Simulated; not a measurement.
Run report: Si₅O, band-structure calculation

The run: band-structure calculation of Si₅O (6 atoms in the cell). Method and program: DFT PBE, scalar-relativistic, plane waves, PAW, no spin polarisation.

The structure was made by a generator, so it may or may not be a known phase. Figures and captions count atoms from 1; the log counts them from 0 in places.

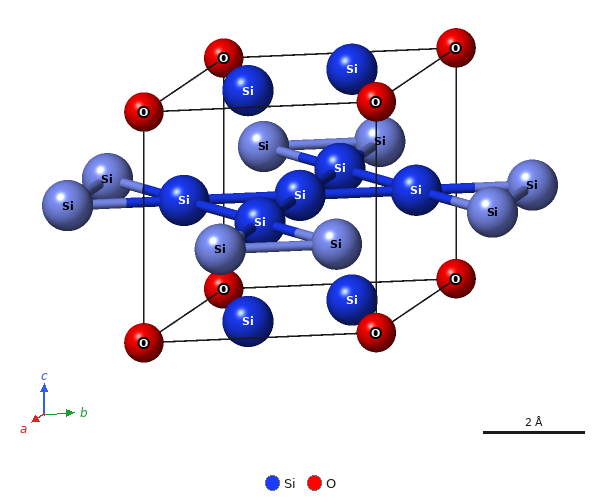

Fig. 1: The structure as given in the input (ball-and-stick view of the cell of the calculation, seen slightly off an axis; neighbours outside the cell are drawn fainter). An atom can appear more than once, as a periodic image.

## Input
```yaml
crystal:
  lattice:
    - [4.6902974915, 0.0, 0.0]
    - [-2.3451487457, 4.0619167789, 0.0]
    - [0.0, 0.0, 4.724864777]
  atoms:
    - { symbol: Si, position: [0.3333333333, 0.6666666667, 0.0] }
    - { symbol: Si, position: [0.6666666667, 0.3333333333, 0.0] }
    - { symbol: Si, position: [0.5, 0.0, 0.5] }
    - { symbol: Si, position: [0.5, 0.5, 0.5] }
    - { symbol: Si, position: [0.0, 0.5, 0.5] }
    - { symbol: O, position: [0.0, 0.0, 0.0] }
basis:
  ecutwfc: 420
kpoints:
  mp_grid: { grid: [12, 12, 8] }
  band_path:
    path:
      - [[0.0, 0.0, 0.0], [0.5, 0.0, 0.0], [0.33333333, 0.33333333, 0.0], [0.0, 0.0, 0.0], [0.0, 0.0, 0.5], [0.5, 0.0, 0.5], [0.33333333, 0.33333333, 0.5], [0.0, 0.0, 0.5]]
      - [[0.5, 0.0, 0.5], [0.5, 0.0, 0.0]]
      - [[0.33333333, 0.33333333, 0.5], [0.33333333, 0.33333333, 0.0]]
    npoints: 14
hamiltonian:
  xc: pbe
scf:
  occupations: { method: gaussian, width: 0.1 }
  n_extra_bands: 15
output:
  forces: true
  stress: true
  eigenvalues: true
  populations: true
  dos: { projected: true, de: 0.02, nscf_kmesh: { grid: [15, 15, 10] } }
  bader: true
  write_density: true
  write_potential: true
  elf: true
  volumetric_format: npy
```

Hardware: 1 thread of Intel Xeon @ 2.50GHz (Skylake/Cascade Lake), 189 GiB of memory available, shared host.

Command:
```bash
dft run input.yaml --threads 1 --pin off --max-ram 2560MiB --backend cpu --events-out ev --progress --plain --runs-dir out
```

## The program's output
```
scf.n_extra_bands = 15 over 13 filled bands (N_el = 26.0): the run solves 28 bands
Engine: dft, x86_64-unknown-linux-gnu
Pseudopotentials: kind: paw
Pseudopotential: Si, paw, valence charge 4, recommended cutoff 420 eV (normal), Si.paw
Pseudopotential: O, paw, valence charge 6, recommended cutoff 420 eV (normal), O.paw
Functional definition: PBE
  parameter kappa = 0.804
  parameter beta = 0.06672455060314922
  exchange = pbe_x(kappa = kappa, mu = beta*pi^2/3)
  correlation = pbe_c(beta = beta)
Crystal: 6 atoms, lattice volume = 90.016 Å³
Basis set: ecut = 420 eV, 1773 PW (Γ), exchange–correlation on 64×64×64 points (8 copies of the dense FFT grid, shifted against one another)
Bands: 28, of which v1, the nominal top of the filled ones, is band 13 counted from 1 (12 counted from 0)
Symmetry: 24 space group operations
Space group: P6/mmm (ITA 191), of the structure as read, at distance tolerance 4.5e-5 Å
k-points: 95 of 1152
Non-local potential: Si, projectors of the file, l = 0: 2, l = 1: 2, l = 2: 2
Non-local potential: O, projectors of the file, l = 0: 2, l = 1: 2, l = 2: 1
PAW form: soft (Blöchl's): semilocal exchange-correlation on the pseudo side does not see the compensation charge
PAW one-centre angular grid: Si, 110 points (default); XC on 64 Gauss nodes
PAW one-centre angular grid: O, 110 points (default); XC on 64 Gauss nodes
Initial density: superposition of atomic densities (neutral atoms: chi_scale 0, normalization atom), corrected by the library's trained network
Initial wavefunctions: pseudopotential atomic-orbital guess
Functional: x = pbe(κ = 0.804, μ = 0.2195149727645171), c = pbe(β = 0.06672455060314922)
SCF iter   1: F=—  HF=-3740.464613 eV  |F-HF|=—  |Δ(HF+E_count)|=         —  Δρ=3.98e-3  dr2=2.84e-2  ethr=1.77e-3  ⟨swp⟩=5.7  Hψ=14702  notcnv=0  defer=308
preconditioner: auto → Kerker (q_TF=auto, 2.218 Å⁻¹)  [metal: Δε(μ)=0.020 eV  Ē_g=11.502 eV  σ=0.100 eV  W_gap=0.11  n_scr=20 (ndim 8)  ℏωp=20.0 eV  f_vac=0.000  D(μ)=3.87/eV (n_scr^D=28)]
SCF iter   2: F=—  HF=-3740.465531 eV  |F-HF|=—  |Δ(HF+E_count)|=   9.18e-4  Δρ=1.70e-3  dr2=4.22e-3  ethr=1.09e-4  ⟨swp⟩=1.0  Hψ=3420  notcnv=0  defer=354
SCF iter   3: F=—  HF=-3740.465871 eV  |F-HF|=—  |Δ(HF+E_count)|=   3.40e-4  Δρ=6.66e-4  dr2=9.47e-4  ethr=1.62e-5  ⟨swp⟩=1.1  Hψ=1960  notcnv=0  defer=354
SCF iter   4: F=—  HF=-3740.465948 eV  |F-HF|=—  |Δ(HF+E_count)|=   7.73e-5  Δρ=1.80e-4  dr2=6.08e-5  ethr=3.64e-6  ⟨swp⟩=2.2  Hψ=3011  notcnv=0  defer=354
SCF iter   5: F=—  HF=-3740.465993 eV  |F-HF|=—  |Δ(HF+E_count)|=   4.41e-5  Δρ=4.07e-5  dr2=2.84e-6  ethr=2.34e-7  ⟨swp⟩=2.1  Hψ=2952  notcnv=0  defer=354
SCF iter   6: F=—  HF=-3740.465993 eV  |F-HF|=—  |Δ(HF+E_count)|=   3.89e-7  Δρ=1.42e-5  dr2=4.07e-7  ethr=1.09e-8  ⟨swp⟩=2.1  Hψ=2497  notcnv=0  defer=354
SCF iter   7: F=-3740.465993 eV  HF=-3740.465993 eV  |F-HF|=3.60e-9  |Δ(HF+E_count)|=   1.17e-8  Δρ=2.12e-6  dr2=5.70e-9  ethr=3.85e-10  ⟨swp⟩=15.0  Hψ=19253  notcnv=0
SCF 1 converged in 7 iterations: F = -3740.465993 eV  dr2 = 5.70e-9
  greatest PAW one-centre occupation: 0.878 electrons in one spin orbital (limit 2), on the O atom at site 5 (counted from 0), in its partial waves of l = 0
```

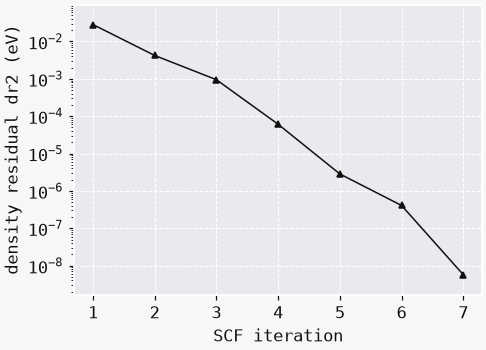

Fig. 2: Convergence of the self-consistent field: density residual dr2 against the SCF iteration. The residual falls at every step.

```
NSCF: frozen V_eff on 129 k-points
NSCF: frozen V_eff on 162 k-points
SCF converged after 7 iterations
Free energy (F): -3740.465993 eV
Harris-Foulkes:  -3740.465993 eV  (|F-HF|=3.60e-9)
Internal energy: -3740.446453 eV  (E = F + TS)
E sigma→0 (E₀):  -3740.456223 eV
Entropy (-TS):   -0.019540 eV (-3.257 meV/atom)
Fermi energy:    7.996748 eV
--- Per-component energies (eV) ---
  E_band       = 63.052588
  E_kinetic    = 372.840557
  E_local      = -433.312227  (includes V_loc(G=0)·N_el)
  E_nonlocal   = 176.469362
  E_hartree    = 159.884732
  E_xc         = -350.600610
  E_vxc        = -328.835326  (∫ρ·V_xc dr)
  E_paw        = -2717.861573  (= ΣΔE_a)
  E_vpaw       = -43.882805  (= ΣTr[D̂ρ^β])
  E_aug_tail   = 0.002312  (compensation charges beyond the density's cutoff)
  E_ewald      = -947.869007
  E_smearing   = -0.019540  (= −TS)
  E_closure    = -0.000000  (closes the sum)
  Σ components = -3740.465993   (vs F -3740.465993, Δ=0.00e0)
--- Forces (eV/Å), atoms counted from 1 ---
  atom   1  Si     0.00000000    -0.00000000    -0.00000000
  atom   2  Si    -0.00000000     0.00000000     0.00000000
  atom   3  Si     0.00000000     0.00000000     0.00000000
  atom   4  Si     0.00000000     0.00000000     0.00000000
  atom   5  Si    -0.00000000     0.00000000     0.00000000
  atom   6  O     -0.00000000    -0.00000000     0.00000000
  max |Σ_I F_I| component: 9.25e-18 eV/Å
--- Stress (GPa, compression-positive) ---
        0.002481       0.000000      -0.000000
       -0.000000       0.002481      -0.000000
       -0.000000      -0.000000       0.007513
  P = ⅓ Tr σ = 0.0042 GPa (0.042 kbar)
--- Band table (eV; the first three rows and the last of 95) ---
  k-point 0: bands = ["-8.2387", "-5.0115", "0.4339", "1.2854", "1.5374", "2.9194", "2.9194", "4.2822", "4.2822", "7.0724", "7.0724", "7.1530", "7.3566", "7.5353", "8.7592", "8.7592", "9.3852", "9.3852", "11.1134", "13.8514", "13.8514", "14.0842", "14.0842", "17.7141", "19.1233", "19.7137", "20.1971", "20.1971"]
  k-point 1: bands = ["-8.2239", "-4.9696", "0.0838", "0.5018", "2.9514", "3.0135", "3.0135", "4.3563", "4.3563", "5.9910", "6.9205", "6.9205", "7.2921", "7.6503", "7.6503", "8.8903", "10.6543", "10.6543", "11.2538", "13.1978", "13.1978", "15.0825", "15.0825", "16.0104", "19.7349", "19.9688", "20.1000", "20.1000"]
  k-point 2: bands = ["-8.1878", "-4.8530", "-0.9806", "0.6878", "3.2924", "3.2924", "4.5731", "4.5731", "4.6485", "4.8909", "6.4551", "6.4551", "6.5237", "6.5237", "7.1717", "10.5743", "11.5389", "12.3211", "12.3211", "12.7436", "12.7436", "13.7202", "16.5053", "16.5053", "19.4231", "19.5575", "19.5575", "19.7340"]
  k-point 94: bands = ["-7.9832", "-2.6578", "-2.6578", "-0.9378", "-0.9378", "1.3687", "4.3964", "6.4622", "6.4622", "6.7404", "6.7404", "7.2404", "10.4324", "10.4982", "10.4982", "10.6151", "10.6151", "11.1079", "11.1079", "12.8200", "13.6718", "14.5471", "14.9444", "15.0779", "15.0779", "17.8842", "18.2134", "18.2134"]
--- Löwdin populations: 6 sites ---
  site symbol       q [e]
     0     Si      3.6854
     1     Si      3.6854
     2     Si      3.7963
     3     Si      3.7963
     4     Si      3.7963
     5      O      6.7097
  spilling = 0.020403 (of n_electrons = 26.000000)
--- Bader charges: 6 sites ---
  site symbol  charge [e]  shift [e]
     0     Si      0.3187     0.0001
     1     Si      0.3187     0.0001
     2     Si      0.0917     0.0001
     3     Si      0.0917     0.0001
     4     Si      0.0917     0.0001
     5      O     -0.9126     0.0000
  estimated error of the sums over rays = 5.5e-4 e
```

## File bader_charges.tsv
```
# site	symbol	x_ang	y_ang	z_ang	partial_charge_e	electrons	volume_ang3	relative_density_drop	shared_charge_e	partial_wave_shift_e
# quadrature_error_electrons = 5.5e-4
0	Si	0.0000	2.7079	0.0000	0.31870	13.68130	14.99	-	0.31870	0.00014
1	Si	2.3451	1.3540	0.0000	0.31870	13.68130	14.99	-	0.31870	0.00014
2	Si	2.3451	0.0000	2.3624	0.09173	13.90827	15.31	-	0.09173	0.00010
3	Si	1.1726	2.0310	2.3624	0.09171	13.90829	15.31	-	0.09171	0.00010
4	Si	-1.1726	2.0310	2.3624	0.09173	13.90827	15.31	-	0.09173	0.00010
5	O	0.0000	0.0000	0.0000	-0.91257	8.91257	14.09	-	-0.91257	0.00002
```

## File populations.tsv
```
# site	symbol	l	j	q
# orbitals = lowdin
# n_electrons = 26.000000
# spilling = 0.020403
0	Si	0_3S	-	1.446957
0	Si	1_3P	-	2.238464
1	Si	0_3S	-	1.446957
1	Si	1_3P	-	2.238464
2	Si	0_3S	-	1.278166
2	Si	1_3P	-	2.518178
3	Si	0_3S	-	1.278166
3	Si	1_3P	-	2.518178
4	Si	0_3S	-	1.278166
4	Si	1_3P	-	2.518178
5	O	0_2S	-	1.944300
5	O	1_2P	-	4.765359
```

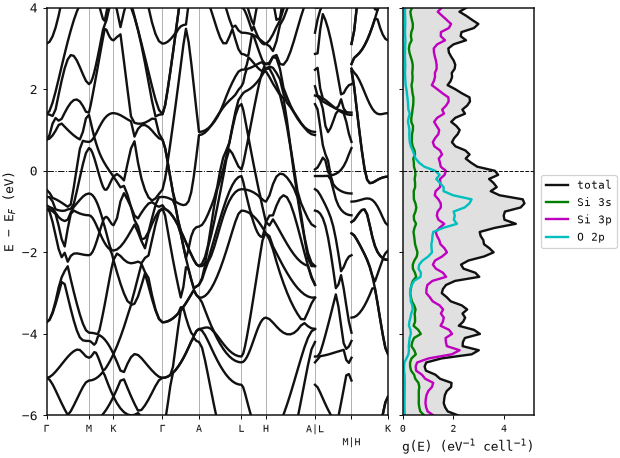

Fig. 3: Band structure along Γ–M–K–Γ–A–L–H–A|L–M|H–K and density of states (projected on Löwdin-orthogonalised atomic shells), with energies from the Fermi level. Bands cross the Fermi level: a metal at this level of theory.

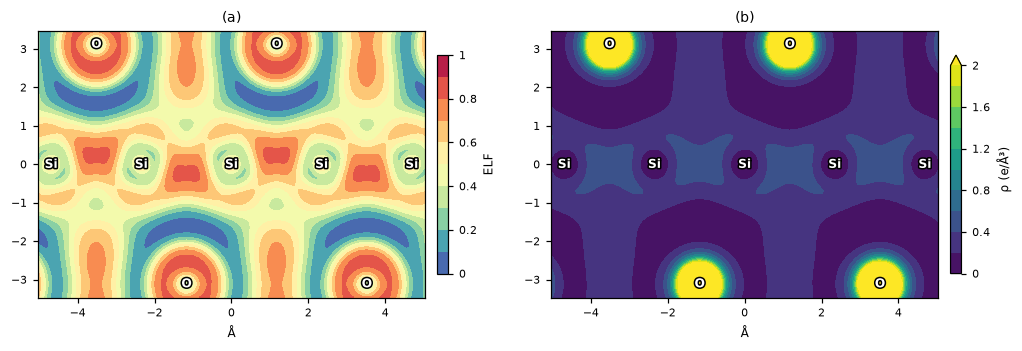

Fig. 4: (a) ELF; (b) valence charge density (pseudo) on the (011) plane of the conventional cell. The section cuts through Si and O sites. Away from the nuclei the density in this plane falls to 0.07 e/Å³ at its lowest. Core electrons are frozen (PAW), so the fields are smoothed inside the atomic spheres.

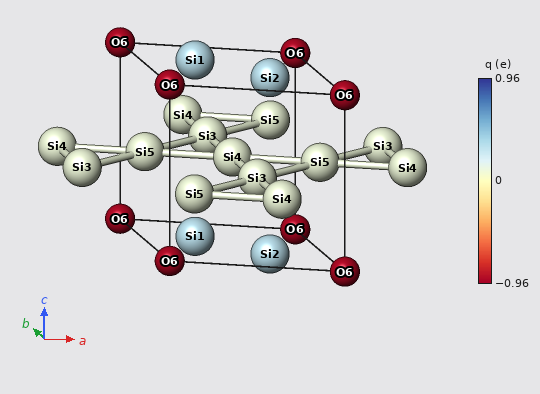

Fig. 5: Bader charges, as the colour of each atom (ball-and-stick view of the cell of the calculation, seen slightly off an axis; bonded neighbours outside the cell are drawn too; atoms are numbered from 1 in the order of the input). By element: Si +0.09 to +0.32 and O −0.91 e.

## Key numbers

- outcome: converged
- space group (tolerance 0.01 Å): P6/mmm (191)
- electrons treated: 26
- free energy: −3740.4660 eV
- Fermi energy: 7.997 eV
- gap on the k-point mesh: none (metallic)
- pressure: 0.00 GPa
- largest force (length of the vector): under 0.001 eV/Å
- wall time: 1.9 min
- peak memory: 0.53 GiB
